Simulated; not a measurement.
# Pair distributions of amorphous ZrO₂

Amorphous ZrO₂ at 5.20 g/cm³. 84 atoms were melted at 5000 K with the pair potential of Pedone and co-workers (2006) and cooled to 300 K at 50 K/ps. After that the atoms were relaxed with PBE in the fixed cell. The density is an input, not a result. At this density PBE finds a pressure of −2.1 GPa: the cell would rather shrink. g(r) compares the number of pairs at each distance with that of a uniform spread of atoms, here smoothed by 0.07 Å.

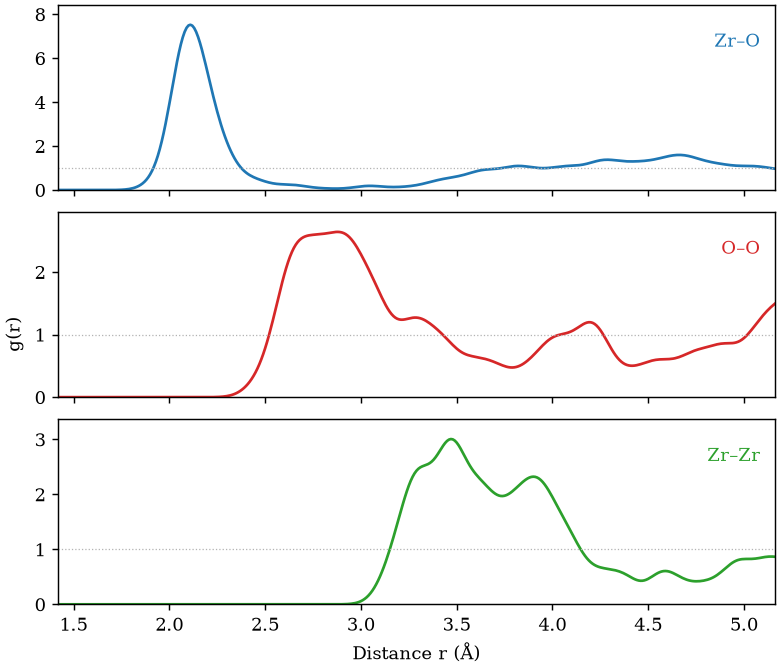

## Read from the plot

1. Whose first peak comes first?
2. How many O neighbours has a Zr atom, and does the number depend on a cutoff?

## Answers

1. Zr–O, at 2.11 Å.
2. g(r) of Zr–O peaks at 2.1 Å. Counted to 2.9 Å, a Zr atom has 6.4 O neighbours on average.

Unless a measurement is named, the values are calculated.

The run (relaxation of atoms, PBE, ZrO2, 84 atoms, k-mesh 1×1×1, cutoff 420 eV) took 57 s on 4 threads of Intel Xeon Platinum 8488C (Sapphire Rapids), shared host.
